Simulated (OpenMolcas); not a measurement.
## Single-point calculation, with input and output: PF3

System: PF3, SMILES FP(F)F.
Method: HF/ANO-L-VDZP, RHF (OpenMolcas 26.06).

The geometry comes from this level: PBE0-D4/def2-TZVP.

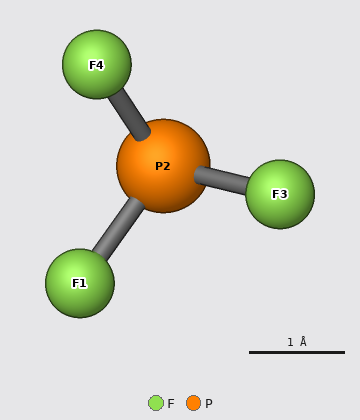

Fig. 1: The structure as given in the input (ball-and-stick view, seen at a tilt; atoms are numbered from 1 in the order of the input).

The input:
```
&gateway
  coord
  4
  angstrom
  F        0.834400      -0.663200       0.874500
  P       -0.297500       0.314600       0.392300
  F       -1.061900      -0.696500      -0.536900
  F        0.525000       1.045200      -0.730000
  basis=ANO-L-VDZP
  group=NoSym

&seward

&scf
  prorbitals=0
```

Launch command:
```bash
export MOLCAS_MEM=1860
pymolcas step1.inp > step1.log
```

The program's output:
```
--- Start Module: gateway ---

                                              &GATEWAY

                       available to each process: 1.9 GB of memory, 1 thread

++    Symmetry information:
      ---------------------

                    Character Table for C1

                             E
                    a        1  x, y, xy, Rz, z, xz, Ry, yz, Rx, I
--

++    Basis set information:
      ----------------------

      Basis set label: F.ANO-L...3S2P1D.

      Electronic valence basis set:
      ------------------
      Associated Effective Charge   9.000000 au
      Associated Actual Charge      9.000000 au
      Nuclear Model: Point charge

      Shell  nPrim  nBasis  Cartesian Spherical Contaminant
         s      14       3        X
         p       9       2        X
         d       4       1                 X

      Basis set label: P.ANO-L...4S3P1D.

      Electronic valence basis set:
      ------------------
      Associated Effective Charge  15.000000 au
      Associated Actual Charge     15.000000 au
      Nuclear Model: Point charge

      Shell  nPrim  nBasis  Cartesian Spherical Contaminant
         s      17       4        X
         p      12       3        X
         d       5       1                 X

      Basis set label: F.ANO-L...3S2P1D.

      Electronic valence basis set:
      ------------------
      Associated Effective Charge   9.000000 au
      Associated Actual Charge      9.000000 au
      Nuclear Model: Point charge

      Shell  nPrim  nBasis  Cartesian Spherical Contaminant
         s      14       3        X
         p       9       2        X
         d       4       1                 X
--

++    Molecular structure info:
      -------------------------

                    ************************************************
                    **** Cartesian Coordinates / bohr, angstrom ****
                    ************************************************

     Center  Label                x              y              z                     x              y              z
        1      F1               1.576787      -1.253266       1.652565              0.834400      -0.663200       0.874500
        2      P2              -0.562194       0.594508       0.741340             -0.297500       0.314600       0.392300
        3      F3              -2.006700      -1.316194      -1.014594             -1.061900      -0.696500      -0.536900
        4      F4               0.992106       1.975142      -1.379500              0.525000       1.045200      -0.730000

                    ***************************************
                    *    InterNuclear Distances / bohr    *
                    ***************************************

               1 F1            2 P2            3 F3            4 F4
    1 F1       0.000000
    2 P2       2.969822        0.000000
    3 F3       4.467559        2.969964        0.000000
    4 F4       4.467426        2.969841        4.467537        0.000000

                    *******************************************
                    *    InterNuclear Distances / angstrom    *
                    *******************************************

               1 F1            2 P2            3 F3            4 F4
    1 F1       0.000000
    2 P2       1.571562        0.000000
    3 F3       2.364130        1.571637        0.000000
    4 F4       2.364060        1.571572        2.364119        0.000000

                    **************************************
                    *    Valence Bond Angles / degree    *
                    **************************************
                          Atom centers                 Phi
                      1 F1       2 P2       3 F3        97.55
                      1 F1       2 P2       4 F4        97.55
                      3 F3       2 P2       4 F4        97.55
--

            Nuclear Potential Energy            190.76209246 au

--- Stop Module: gateway /rc=_RC_ALL_IS_WELL_ ---

--- Start Module: seward ---

                                              &SEWARD

                       available to each process: 1.9 GB of memory, 1 thread

               SEWARD will generate:
                  Multipole Moment integrals up to order  2
                  Kinetic Energy integrals
                  Nuclear Attraction integrals (point charge)
                  One-Electron Hamiltonian integrals
                  Velocity integrals
                  Orbital angular momentum around ( -0.0765   0.0810   0.1009 )
                  Velocity quadrupole around ( -0.0765   0.0810   0.1009 )
                  Two-Electron Repulsion integrals

                   Integrals are discarded if absolute value <: 1.00E-14
                   Integral cutoff threshold is set to       <: 1.00E-16

            Nuclear Potential Energy            190.76209246 au

      Basis set specifications :
      Symmetry species         a
      Basis functions           60

--- Stop Module: seward /rc=_RC_ALL_IS_WELL_ ---
--- Module seward spent 4 seconds ---

--- Start Module: scf ---

                                                &SCF

                       available to each process: 1.9 GB of memory, 1 thread

++    Input section:
      --------------

      Header of the integral files:

      Cartesian coordinates in angstrom:
      -----------------------------------------------------
      No.  Label        X            Y            Z
      -----------------------------------------------------
       1   F1         0.83440000  -0.66320000   0.87450000
       2   P2        -0.29750000   0.31460000   0.39230000
       3   F3        -1.06190000  -0.69650000  -0.53690000
       4   F4         0.52500000   1.04520000  -0.73000000
      -----------------------------------------------------
      Nuclear repulsion energy =  190.76209246
--

++    Orbital specifications:
      -----------------------

      Symmetry species               1
                                     a
      Frozen orbitals                0
      Occupied orbitals             21
      Secondary orbitals            39
      Deleted orbitals               0
      Total number of orbitals      60
      Number of basis functions     60
--

      Molecular charge                           0.000

++    Optimization specifications:
      ----------------------------

      SCF Algorithm: Conventional
      Minimized density differences are used
      Number of density matrices in core                 5
      Maximum number of NDDO SCF iterations            400
      Maximum number of HF SCF iterations              400
      Threshold for SCF energy change             1.00E-09
      Threshold for density matrix                1.00E-04
      Threshold for Fock matrix                   1.50E-04
      Threshold for linear dependence             1.00E-09
      Threshold at which DIIS is turned on        1.50E-01
      Maximum depth in the DIIS procedure                5
      Maximum depth in the BFGS Hessian update          30
      Threshold at which QNR/C2DIIS is turned on  7.50E-02
      Threshold for Norm(delta) (QNR/C2DIIS)      1.00E-03
      All orbitals punched on: SCFORB
--

      Input vectors read from INPORB
      Orbital file label: *Guess orbitals

++ Convergence information
                                   SCF        iterations: Energy and convergence statistics

Iter     Tot. SCF        One-elec.       Two-elec.     Energy      Max Dij or  Max Fij      DNorm      TNorm      AccCon     Time
         Energy          Energy          Energy        Change      Delta Norm                                                in Sec.
   1  -638.776868616 -1266.888528274   437.349567203   0.00E+00    2.38E-01*   1.66E-01*    9.51E+00   1.45E+02   None         0.
   2  -639.177187756 -1266.266876803   436.327596592  -4.00E-01*   1.05E-01*   6.12E-02*    2.38E+00   1.45E+02   EDIIS        0.
   3  -639.224082290 -1269.487048406   439.500873662  -4.69E-02*   2.88E-02*   3.10E-02*    7.03E-01   1.45E+02   c2DIIS       0.
   4  -639.250672711 -1267.744762818   437.731997652  -2.66E-02*   1.24E-02*   4.34E-03*    1.70E-01   1.45E+02   QNRc2DIIS    0.
   5  -639.251078179 -1267.917945843   437.904775208  -4.05E-04*   8.84E-03*   2.59E-03*    3.88E-02   1.45E+02   QNRc2DIIS    0.
   6  -639.251165124 -1267.849071299   437.835813719  -8.69E-05*   1.40E-03*   6.75E-04*    6.62E-03   1.45E+02   QNRc2DIIS    0.
   7  -639.251171989 -1267.855675092   437.842410648  -6.86E-06*   5.13E-04    1.87E-04*    1.39E-03   1.45E+02   QNRc2DIIS    0.
   8  -639.251172548 -1267.858737663   437.845472660  -5.59E-07*   1.01E-04    2.40E-05     4.08E-04   1.45E+02   QNRc2DIIS    0.
   9  -639.251172565 -1267.858171718   437.844906699  -1.68E-08*   1.12E-05    4.10E-06     7.61E-05   1.45E+02   QNRc2DIIS    0.
  10  -639.251172565 -1267.858190810   437.844925790  -2.85E-10    1.63E-06    5.93E-07     1.92E-05   1.45E+02   QNRc2DIIS    0.

       Convergence after  10 Iterations
--

 *****************************************************************************************************************************
 *                                             SCF/KS-DFT Program, Final results                                             *
 *                                                       Final Results                                                       *
 *****************************************************************************************************************************

::    Total SCF energy                               -639.2511725648
      One-electron energy                           -1267.8581908104
      Two-electron energy                             437.8449257903
      Nuclear repulsion energy                        190.7620924553
      Kinetic energy (interpolated)                   639.6193590724
      Virial theorem                                    0.9994243662
      Total spin, S(S+1)                                0.0000000000
      Total spin, S                                     0.0000000000
      Max non-diagonal density matrix element           0.0000017456
      Max non-diagonal Fock matrix element              0.0000001560

      No orbitals printed

++    Molecular charges:
      ------------------

      Mulliken charges per centre
      ---------------------------

                F1      P2      F3      F4
      Total    9.3410 13.9768  9.3411  9.3411

      N-E     -0.3410  1.0232 -0.3411 -0.3411

      Total electronic charge=   42.000000

      Total            charge=   -0.000000
--

++    Static properties:
      ------------------

      LoProp Charges per center

                   F1       P2       F3       F4
      Nuclear      9.0000  15.0000   9.0000   9.0000
      Electronic  -9.4893 -13.5321  -9.4893  -9.4893

      Total       -0.4893   1.4679  -0.4893  -0.4893
--

++    Natural Bond Order analysis
      ---------------------------
      Based on LoProp computed density
      -------------------------------------------------------------------------------------
      Atom A       Atom B       Bond Order
      -------------------------------------------------------------------------------------
      NBO located      0.999 non-bonded electrons on atom F1
      NBO located      1.007 non-bonded electrons on atom F1
      NBO located      0.991 non-bonded electrons on atom P2
      NBO located      1.000 non-bonded electrons on atom P2
      NBO located      0.999 non-bonded electrons on atom P2
      NBO located      0.999 non-bonded electrons on atom P2
      NBO located      0.999 non-bonded electrons on atom P2
      NBO located      0.999 non-bonded electrons on atom F3
      NBO located      0.999 non-bonded electrons on atom F4
      The remaining   12.388 electrons are to be considered as diffuse
--

++    Molecular properties:
      ---------------------

      Charge (e):
                      =   -0.0000
      Dipole Moment (debye):
      Origin of the operator (angstrom)=   -0.0405    0.0428    0.0534
                   X= -7.7206E-01               Y=  8.1681E-01               Z=  1.0187E+00           Total=  1.5169E+00
      Quadrupole Moment (debye*angstrom):
      Origin of the operator (angstrom)=   -0.0405    0.0428    0.0534
                  XX= -2.9099E+01              XY= -2.8045E-01              XZ= -3.4958E-01              YY= -2.9067E+01
                  YZ=  3.6927E-01              ZZ= -2.8903E+01
      In traceless form (debye*angstrom)
                  XX= -1.1379E-01              XY= -4.2068E-01              XZ= -5.2437E-01              YY= -6.6509E-02
                  YZ=  5.5390E-01              ZZ=  1.8030E-01
--

--- Stop Module: scf /rc=_RC_ALL_IS_WELL_ ---
--- Module scf spent 1 second ---

.##################.
.# Happy landing! #.
.##################.

    Timing: Wall=5.74 User=5.18 System=0.54
```

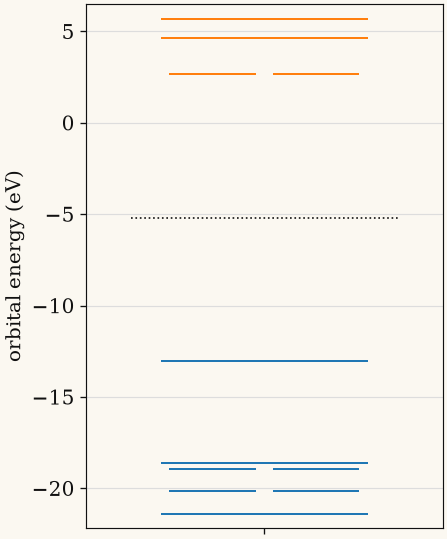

Fig. 2: Orbital energies near the frontier; the dotted line parts filled from empty levels, and levels within 0.02 eV of each other stand side by side. Highest filled −13.06 eV, lowest empty 2.66 eV, 15.72 eV apart.

Key numbers:

```csv
quantity,value
outcome,converged
total energy,−639.251173 hartree
basis functions,60
HOMO,−13.06 eV
LUMO,2.66 eV
dipole moment,1.52 debye
hardware,"1 thread of Intel Xeon @ 2.90GHz (Ice Lake), 64 GiB of memory available, shared host"
wall time,6 s
peak memory,0.4 GiB
```
